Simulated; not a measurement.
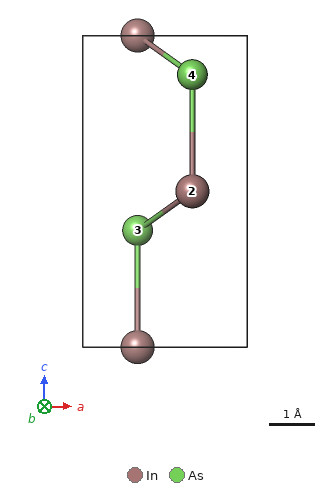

**Figure 1.** The input geometry (ball-and-stick view of the cell of the calculation, along the b axis; atoms are numbered from 1 in the order of the input).

## InAs: single-point calculation

InAs (4 atoms in the cell), set up with DFT, PBE, plane waves, PAW.

The structure was built on a prototype by a generator. The geometry comes from this level: r2SCAN.

The input:
```yaml
crystal:
  lattice:
    - [4.3120589158, 0.0, 0.0]
    - [-2.1560294579, 3.7343525637, 0.0]
    - [0.0, 0.0, 7.0791703152]
  atoms:
    - { symbol: In, position: [0.3333333333, 0.6666666667, 0.0002344134] }
    - { symbol: In, position: [0.6666666667, 0.3333333333, 0.5002344134] }
    - { symbol: As, position: [0.3333333333, 0.6666666667, 0.3747655866] }
    - { symbol: As, position: [0.6666666667, 0.3333333333, 0.8747655866] }
kpoints:
  mp_grid: { grid: [6, 6, 2] }
hamiltonian:
  xc: pbe
scf:
  occupations: { method: fermi_dirac, width: 0.02 }
output:
  optics:
    e_range: [12, 0]
    de: 0.05
    sigma: 0.4
    scissors: 0
    scheme: fermi_dirac
    drude_damping: 0.02
    bands: scf
```

Run as:
```bash
dft run input.yaml --threads 4 --pin off --max-ram 3686MiB --backend cpu --events-out ev --progress --plain --runs-dir out
```

What the program printed:
```
Error: invalid value for `output.optics.e_range`: [12, 0] eV must be finite with min < max
```

What the run reported:

```tsv
quantity	value
outcome	refused by the program
space group (tolerance 0.01 Å)	P6₃mc (186)
hardware	4 threads of Arm Neoverse V2, 24 GiB of memory available, shared host
```

What went wrong:

Some settings of this run were drawn to be unusual or wrong. The program refused the input: “invalid value for `output.optics.e_range`: [12, 0] eV must be finite with min < max”

Cost: the run behind this (4 atoms in its input) lasted 0.04 s of wall time on 4 threads of Arm Neoverse V2. The machine was shared, and the program was a development build.
